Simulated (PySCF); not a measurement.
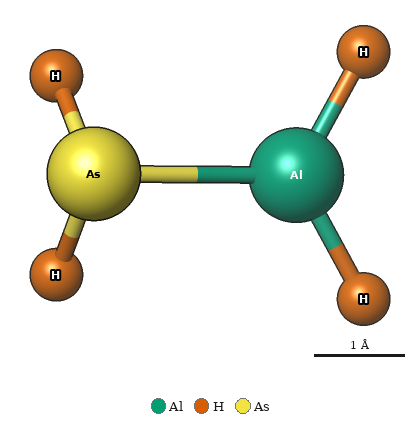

**Figure 1.** The input geometry (ball-and-stick view, seen on its broad side). Sticks mark near contacts.

# AlAsH$_{4}$: frequency calculation

- system: AlAsH$_{4}$
- method: RKS PBE0-D4/def2-TZVP, density fitting (PySCF 2.14.0)

The geometry comes from this level: PBE0-D4/def2-TZVP.

**Input file**
```python
import json, numpy as np
from pyscf import gto, scf, dft, mp, cc
EV, BOHR = 27.211386245988, 0.529177210903
mol = gto.M(atom="""
Al -0.822800 -0.226211 -0.687062
H -0.025167 -0.471268 -2.036508
H -2.111645 0.699313 -0.669815
As 0.027735 -1.140325 1.394701
H 0.303758 -2.483088 0.733054
H -1.374120 -1.539732 1.833259
""", basis="def2-tzvp", charge=0, spin=0, max_memory=8670, verbose=0)
def mean_field(mol, dm=None):
    mf = dft.RKS(mol, xc="pbe0").density_fit()
    mf.conv_tol = 1e-9; mf.grids.level = 4
    mf.kernel(dm0=dm)
    if not mf.converged: mf = mf.newton().run(mf.mo_coeff, mf.mo_occ)
    assert mf.converged
    return mf
def d4(mol):
    from pyscf.dispersion.dftd4 import DFTD4Dispersion
    real = gto.M(atom=[(mol.atom_pure_symbol(i), mol.atom_coord(i)) for i in range(6)], unit='B', charge=mol.charge, spin=None, basis='def2-svp', verbose=0)
    r = DFTD4Dispersion(real, xc="pbe0", atm=True).get_dispersion(grad=True); return r["energy"], r["gradient"]
def energy_and_gradient(mol, dm=None):
    mf = mean_field(mol, dm); e, g = d4(mol)
    return mf, (mf.e_tot + e) * EV, (mf.nuc_grad_method().kernel()[:6] + g) * EV / BOHR
out = {}
from pyscf.hessian import thermo
mf = mean_field(mol); n = mol.natm; h = mf.Hessian().kernel(); x0 = mol.atom_coords()
for i in range(n):
    for a in range(3):
        g = []
        for s in (1, -1):
            x = x0.copy(); x[i, a] += s * 0.005; g.append(d4(mol.set_geom_(x, unit='B', inplace=False))[1])
        h[i, :, a, :] += (g[0] - g[1]) / 0.01
for i in range(n): h[i, i] -= h[i].sum(0)  # translational sum rule: the analytic Hessian lacks the grid's response
w = thermo.harmonic_analysis(mol, h, imaginary_freq=False)['freq_wavenumber']; r = w[w > 0] * 1.239842e-4; T = [298.15, 498.15, 698.15, 898.15]
print("Vibrations: " + " ".join(f"{a:.2f}" for a in w) + f" cm⁻¹, zero-point energy {r.sum() / 2:.6f} eV")
A = [r.sum() / 2 + 8.617333e-5 * t * np.log(1 - np.exp(-r / 8.617333e-5 / t)).sum() for t in T]
out.update(energy=(mf.e_tot + d4(mol)[0]) * EV, converged=True, hessian=(h.transpose(0, 2, 1, 3).reshape(3 * n, -1) * EV / BOHR**2).round(5).tolist(), temperatures=T, free_energy=A)
out['s2'] = mf.spin_square()[0]; out['nelec'] = mol.nelec
print(f"Total energy {out['energy']:.6f} eV, <S^2> {out['s2']:.4f}")
json.dump(out, open("out.json", "w"), default=float)
```

Run as:
```bash
OMP_NUM_THREADS=4 python run.py
```

**The program's output**
```
Vibrations: 166.24 338.05 351.01 387.72 601.20 608.52 772.57 980.51 1913.84 1928.18 2204.90 2218.62 cm⁻¹, zero-point energy 0.773126 eV
Total energy -67492.829472 eV, <S^2> 0.0000
```

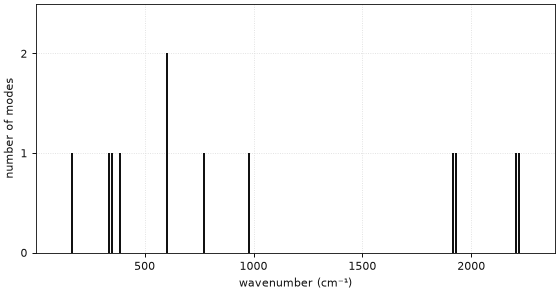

**Figure 2.** Harmonic vibrational wavenumbers from the force constants; neighbouring modes closer than 9 cm⁻¹ are counted in one stick. 12 modes from 166 to 2219 cm⁻¹, none imaginary.

**Key numbers**

```json
{"quantity": "outcome", "value": "converged"}
{"quantity": "total energy", "value": "−67492.8295 eV"}
{"quantity": "hardware", "value": "4 threads of Arm Neoverse V2, 23 GiB of memory available, shared host"}
{"quantity": "wall time", "value": "54 s (CPU time 3.2 min)"}
{"quantity": "peak memory", "value": "1.5 GiB"}
```
